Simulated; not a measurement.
# Geometry relaxation of Nb2HN (part 1 of 4)

The run: geometry relaxation of Nb2HN (slab, 4 atoms in the cell). Method and program: DFT PBE+D3(BJ), scalar-relativistic, plane waves, PAW, PAW set soft_1, spin-polarised.

The input holds or restrains some coordinates. Forces given for the steps count only the free coordinates. Figures and captions count atoms from 1; the log counts them from 0 in places.

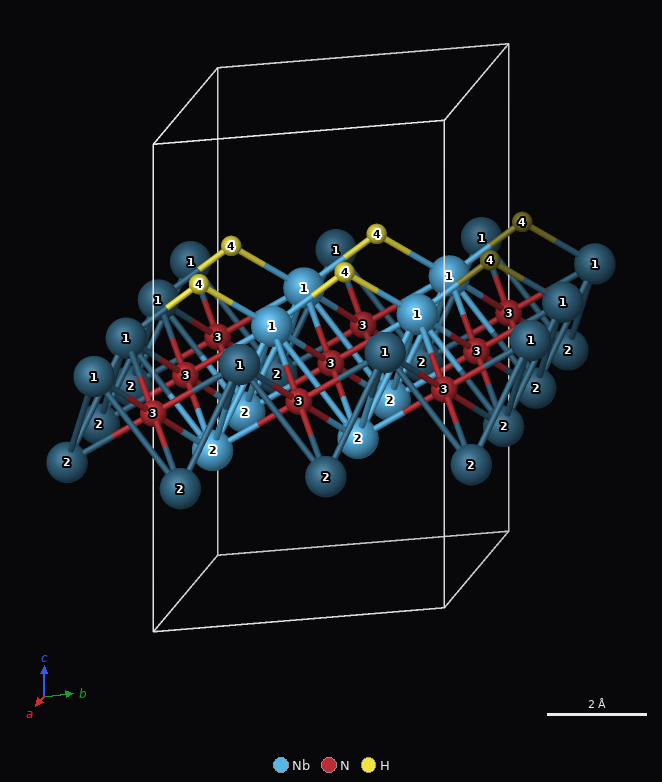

**Figure 1.** The structure as given in the input (ball-and-stick view of the 2 × 2 repeat of the cell, with the vacuum cut short, seen slightly off an axis; neighbours outside the cell are drawn fainter; atoms are numbered from 1 in the order of the input). An atom can appear more than once, as a periodic image.

**The input**
```yaml
crystal:
  lattice:
    - [3.1149508251, 0.0, 0.0]
    - [-1.5574754126, 2.6976265461, 0.0]
    - [0.0, 0.0, 17.7644701607]
  atoms:
    - { symbol: Nb, position: [0.3333333333, 0.6666666667, 0.3526404167] }
    - { symbol: Nb, position: [0.6666666667, 0.3333333333, 0.2251685507] }
    - { symbol: "N", position: [0.0, 0.0, 0.2889044837] }
    - { symbol: H, position: [0.3333333333, 1.1666666667, 0.4096144996], spin: 1.0 }
basis:
  ecutwfc: 420
kpoints:
  mp_grid: { grid: [9, 9, 1] }
hamiltonian:
  xc: pbe
  pseudopotentials: { kind: paw, paw: { folder: soft_1 } }
  dispersion: d3bj
scf:
  occupations: { method: gaussian, width: 0.1 }
output:
  forces: true
  eigenvalues: true
  populations: true
  write_density: true
  write_potential: true
  elf: true
  volumetric_format: npy
magnetization:
  spin_polarized: true
relax:
  adjacent_minimum: "off"
  f_tol: 0.025
  max_steps: 16
  constraints: [{ sites: [0, 1, 2] }, { sites: [3], fix: xy }]
efield:
  axis: 3
  dipole_correction: true
  ramp_width: 0.04
```

Run as:
```bash
dft run input.yaml --threads 1 --pin off --max-ram 3072MiB --backend cpu --events-out ev --progress --plain --runs-dir out
```

**Output**
```
Engine: dft, x86_64-unknown-linux-gnu
Pseudopotentials: kind: paw
Pseudopotential: Nb, paw, valence charge 13, recommended cutoff 420 eV (normal), [file]
Pseudopotential: N, paw, valence charge 5, recommended cutoff 420 eV (normal), [file]
Pseudopotential: H, paw, valence charge 1, recommended cutoff 420 eV (normal), [file]
Functional definition: PBE
  parameter kappa = 0.804
  parameter beta = 0.06672455060314922
  exchange = pbe_x(kappa = kappa, mu = beta*pi^2/3)
  correlation = pbe_c(beta = beta)
Crystal: 4 atoms, lattice volume = 149.274 Å³
Basis set: ecut = 420 eV, 2891 PW (Γ), exchange–correlation on 48×48×240 points (8 copies of the dense FFT grid, shifted against one another)
Bands: 21, of which v1, the nominal top of the filled ones, is band 16 counted from 1 (15 counted from 0)
Symmetry: 2 space group operations
k-points: 25 of 81 (time reversal used)
Non-local potential: Nb, projectors of the file, l = 0: 3, l = 1: 2, l = 2: 2, l = 3: 1
Non-local potential: N, projectors of the file, l = 0: 2, l = 1: 2, l = 2: 1
Non-local potential: H, projectors of the file, l = 0: 2, l = 1: 1
PAW form: soft (Blöchl's): semilocal exchange-correlation on the pseudo side does not see the compensation charge
PAW one-centre angular grid: Nb, 590 points (default); XC on 64 Gauss nodes
PAW one-centre angular grid: N, 110 points (default); XC on 64 Gauss nodes
PAW one-centre angular grid: H, 110 points (default); XC on 64 Gauss nodes
Initial density: superposition of atomic densities (neutral atoms: chi_scale 0, normalization atom)
Starting moments: Σ|m| = 1 μB on 1 of 4 sites
Initial wavefunctions: pseudopotential atomic-orbital guess
Functional: x = pbe(κ = 0.804, μ = 0.2195149727645171), c = pbe(β = 0.06672455060314922)
SCF iter   1: F=—  HF=-9509.621274 eV  |F-HF|=—  |Δ(HF+E_count)|=         —  Δρ=4.93e-2 (↑4.44e-2 ↓4.93e-2)  dr2=2.04e1  dr2_m=2.20e-1  M=0.095 μB ∫|m|=0.269 μB  β_m=0.30  ethr=3.10e-3  p=-0.000 e·Å  D=-2.80e-7 V/Å  ΔV_dip=0.00 eV  dr2_dipole=3.11e-1  V_vac-E_F(+/−)=5.89/5.89 eV  ⟨swp⟩=8.0  Hψ=6213  notcnv=0
efield: sawtooth ramp at fractional position 0.7974 (placed from the atoms, in the widest stretch of the axis that holds none; the zero of the levels goes with the place), width 0.0400; the density the first Hamiltonian is built on has a dipole p = -0.000 e·Å; the dipole correction subtracts the counter field D = -2.80e-7 V/Å, which shifts the + side's vacuum level by +0.00 eV against the − side's; the planar-averaged density in the ramp window peaks in size at 1.6e-6 e/Å³
preconditioner: auto → LDOS  [metal: Δε(μ)=0.042 eV  Ē_g=7.428 eV  σ=0.100 eV  W_gap=0.23  n_scr=10 (ndim 8)  ℏωp=11.4 eV  f_vac=0.601  D(μ)=2.58/eV (n_scr^D=10)]
spin=Collinear: LDOS preconditioning applied to the charge; magnetization (m = ρ↑ − ρ↓) channel mixes plain (no charge-response kernel on spin).
SCF iter   2: F=—  HF=-9507.342675 eV  |F-HF|=—  |Δ(HF+E_count)|=    2.28e0  Δρ=3.37e-2 (↑2.83e-2 ↓3.37e-2)  dr2=8.83e0  dr2_m=1.61e-1  M=0.044 μB ∫|m|=0.181 μB  β_m=0.30  ethr=3.10e-3  p=0.013 e·Å  D=1.52e-2 V/Å  ΔV_dip=-0.27 eV  dr2_dipole=3.08e-1  V_vac-E_F(+/−)=5.37/5.64 eV  ⟨swp⟩=3.9  Hψ=2711  notcnv=0  defer=31  κ⁻¹=1.0e0(r=1)
SCF iter   3: F=—  HF=-9505.628255 eV  |F-HF|=—  |Δ(HF+E_count)|=    1.71e0  Δρ=1.26e-2 (↑1.18e-2 ↓1.26e-2)  dr2=2.88e-1  dr2_m=1.06e-1  M=0.025 μB ∫|m|=0.132 μB  β_m=0.30  ethr=3.10e-3  p=0.019 e·Å  D=2.35e-2 V/Å  ΔV_dip=-0.42 eV  dr2_dipole=3.77e-2  V_vac-E_F(+/−)=4.71/5.13 eV  ⟨swp⟩=3.9  Hψ=2551  notcnv=0  defer=32  κ⁻¹=1.9e-2(r=2)
SCF iter   4: F=—  HF=-9505.731151 eV  |F-HF|=—  |Δ(HF+E_count)|=   1.03e-1  Δρ=8.36e-3 (↑7.73e-3 ↓8.36e-3)  dr2=5.38e-2  dr2_m=6.22e-2  M=0.020 μB ∫|m|=0.099 μB  β_m=0.30  ethr=9.02e-4  p=0.015 e·Å  D=1.78e-2 V/Å  ΔV_dip=-0.32 eV  dr2_dipole=1.76e-3  V_vac-E_F(+/−)=4.62/4.94 eV  ⟨swp⟩=2.2  Hψ=1811  notcnv=0  defer=31  κ⁻¹=4.2e-3(r=3)
SCF iter   5: F=—  HF=-9505.794037 eV  |F-HF|=—  |Δ(HF+E_count)|=   6.29e-2  Δρ=5.64e-3 (↑5.52e-3 ↓5.64e-3)  dr2=9.77e-3  dr2_m=3.67e-2  M=0.013 μB ∫|m|=0.076 μB  β_m=0.30  ethr=1.68e-4  p=0.013 e·Å  D=1.55e-2 V/Å  ΔV_dip=-0.28 eV  dr2_dipole=1.84e-5  V_vac-E_F(+/−)=4.54/4.82 eV  ⟨swp⟩=2.1  Hψ=1382  notcnv=0  defer=31  κ⁻¹=4.0e-4(r=4)
SCF iter   6: F=—  HF=-9505.829445 eV  |F-HF|=—  |Δ(HF+E_count)|=   3.54e-2  Δρ=4.01e-3 (↑4.01e-3 ↓3.94e-3)  dr2=9.90e-4  dr2_m=2.12e-2  M=0.009 μB ∫|m|=0.059 μB  β_m=0.30  ethr=3.05e-5  p=0.012 e·Å  D=1.45e-2 V/Å  ΔV_dip=-0.26 eV  dr2_dipole=2.63e-5  V_vac-E_F(+/−)=4.50/4.76 eV  ⟨swp⟩=2.8  Hψ=1738  notcnv=0  defer=31  κ⁻¹=2.2e-5(r=5)
SCF iter   7: F=—  HF=-9505.843605 eV  |F-HF|=—  |Δ(HF+E_count)|=   1.42e-2  Δρ=2.99e-3 (↑2.99e-3 ↓2.99e-3)  dr2=9.12e-5  dr2_m=1.22e-2  M=0.005 μB ∫|m|=0.047 μB  β_m=0.31  ethr=3.09e-6  p=0.012 e·Å  D=1.45e-2 V/Å  ΔV_dip=-0.26 eV  dr2_dipole=3.45e-7  V_vac-E_F(+/−)=4.50/4.75 eV  ⟨swp⟩=3.8  Hψ=2133  notcnv=0  defer=31
Mixer restart at iter 7: flushing history
spin-set hold released at iteration 7 (site moments contracting): the magnetisation degrees of freedom join the quasi-Newton model from the next iteration; the mixer history was flushed
SCF iter   8: F=—  HF=-9505.851131 eV  |F-HF|=—  |Δ(HF+E_count)|=   7.53e-3  Δρ=2.26e-3 (↑2.24e-3 ↓2.26e-3)  dr2=5.36e-5  dr2_m=6.90e-3  M=0.003 μB ∫|m|=0.036 μB  β_m=0.65  ethr=4.88e-8  p=0.012 e·Å  D=1.43e-2 V/Å  ΔV_dip=-0.25 eV  dr2_dipole=2.22e-7  V_vac-E_F(+/−)=4.50/4.75 eV  ⟨swp⟩=22.8  Hψ=13984  notcnv=0
density mixer auto → msr1: a metal under ldos (density of states about μ 1.50 of a free-electron gas's, 10 screened modes)
SCF iter   9: F=—  HF=-9505.860797 eV  |F-HF|=—  |Δ(HF+E_count)|=   9.67e-3  Δρ=1.18e-4 (↑1.18e-4 ↓9.77e-5)  dr2=8.01e-6  dr2_m=1.49e-5  M=-0.002 μB ∫|m|=0.004 μB  β_m=0.76  ethr=4.88e-8  p=0.011 e·Å  D=1.36e-2 V/Å  ΔV_dip=-0.24 eV  dr2_dipole=3.18e-8  V_vac-E_F(+/−)=4.50/4.74 eV  ⟨swp⟩=16.2  Hψ=12393  notcnv=0
SCF iter  10: F=—  HF=-9505.860827 eV  |F-HF|=—  |Δ(HF+E_count)|=   2.99e-5  Δρ=4.45e-5 (↑4.03e-5 ↓4.45e-5)  dr2=3.18e-6  dr2_m=2.22e-6  M=-0.001 μB ∫|m|=0.002 μB  β_m=0.87  ethr=2.50e-8  p=0.011 e·Å  D=1.37e-2 V/Å  ΔV_dip=-0.24 eV  dr2_dipole=2.56e-7  V_vac-E_F(+/−)=4.50/4.74 eV  ⟨swp⟩=15.0  Hψ=10173  notcnv=0
SCF iter  11: F=—  HF=-9505.860832 eV  |F-HF|=—  |Δ(HF+E_count)|=   5.74e-6  Δρ=1.51e-5 (↑1.51e-5 ↓1.43e-5)  dr2=3.24e-6  dr2_m=1.56e-7  M=-0.000 μB ∫|m|=0.001 μB  β_m=0.85  ethr=9.93e-9  p=0.011 e·Å  D=1.37e-2 V/Å  ΔV_dip=-0.24 eV  dr2_dipole=6.72e-7  V_vac-E_F(+/−)=4.50/4.74 eV  ⟨swp⟩=13.7  Hψ=9557  notcnv=0
SCF iter  12: F=—  HF=-9505.860833 eV  |F-HF|=—  |Δ(HF+E_count)|=   3.15e-7  Δρ=6.00e-6 (↑6.00e-6 ↓4.84e-6)  dr2=1.04e-7  dr2_m=2.58e-8  M=-0.000 μB ∫|m|=0.000 μB  β_m=0.81  ethr=9.93e-9  p=0.011 e·Å  D=1.37e-2 V/Å  ΔV_dip=-0.24 eV  dr2_dipole=8.84e-9  V_vac-E_F(+/−)=4.50/4.74 eV  ⟨swp⟩=11.9  Hψ=8301  notcnv=0
SCF iter  13: F=-9505.860833 eV  HF=-9505.860833 eV  |F-HF|=6.53e-9  |Δ(HF+E_count)|=   8.92e-8  Δρ=2.02e-6 (↑2.02e-6 ↓1.69e-6)  dr2=3.75e-9  dr2_m=4.08e-9  M=-0.000 μB ∫|m|=0.000 μB  ethr=3.25e-10  p=0.011 e·Å  D=1.37e-2 V/Å  ΔV_dip=-0.24 eV  dr2_dipole=3.15e-10  V_vac-E_F(+/−)=4.50/4.74 eV  ⟨swp⟩=11.4  Hψ=8065  notcnv=0
WARN: the starting moments were not kept: the SCF closed with an absolute magnetisation of 1.6e-4 μB, where they sum to 1 μB in size (1 site). That is at most 0.1 of that sum. Measured as dr2_m measures the in/out step, that magnetisation stands 1.8e-9 eV from none, at or under the dr2_threshold of 1.6e-5 eV: it is no larger than a step whose dr2_m would equal this threshold. The system may hold no moment; this SCF shows only that its start led to no more than that. To try another start: raise the starting moments (crystal.atoms[].spin, magnetization.per_species, magnetization.initial_magnetization, or on a non-collinear deck that types none of these the spinor_matrix: blocks that start its atoms; where the total moment is fixed, keep their sum and leave initial_magnetization as it is; typed ones take the place of any that the run laid by itself, positive ones on a crystal's lanthanoids without a Hubbard term where scf.initial_density.shell_occupations: [] is typed) or, if the notice of its spin-set hold's release reads "site moments contracting" or "site moments show no strong build", lengthen the hold (scf.mixing.spin_hold: { on: { confirm: 4 } }). Each may lead to a state that holds a moment. A second SCF, from the converged charge density, with the starting moments and any scf.initial_density.shell_occupations laid on it anew, would have followed, and was not run: the deck does not ask for one (magnetization.retry_lost_moments is false, the default). To let it run, set magnetization.retry_lost_moments: true and run the deck again, where that key's refused combinations let it; where memory then withholds it, that run's warning says so.
SCF 1 converged in 13 iterations: F = -9505.860833 eV  dr2 = 3.75e-9
  greatest PAW one-centre occupation: 0.998 electrons in one spin orbital (limit 2), on the Nb atom at site 0 (counted from 0), in its partial waves of l = 0
relax step   1: F+E_penalty+E_count = -9505.86083271 eV  Δ(F+E_penalty+E_count) = +0.000e0 eV  max|allowed force component| = 1.323e0 eV/Å  Δτ_max = 0.0000 Å  (13 SCF iters, dr2 threshold 1.56e-5 eV, accepted)
Initial density: handed on by an earlier stage of this run
Starting moments: Σ|m| = 1 μB on 1 of 4 sites; this step starts from the density that it was given
Initial wavefunctions: those handed on with the density
iter 1 solved again at ethr=2.93e-4 eV; its pass at ethr=3.10e-3 eV (dr2=9.37e-2 eV) is discarded
```

Cost: the PBE+D3(BJ) relaxation behind this (4 atoms in its input) took 56 s (wall time) on one thread of Intel Xeon 6975P-C (Granite Rapids), with a peak memory of 0.5 GiB. The host was shared, so the time is rough. The program was a development build.
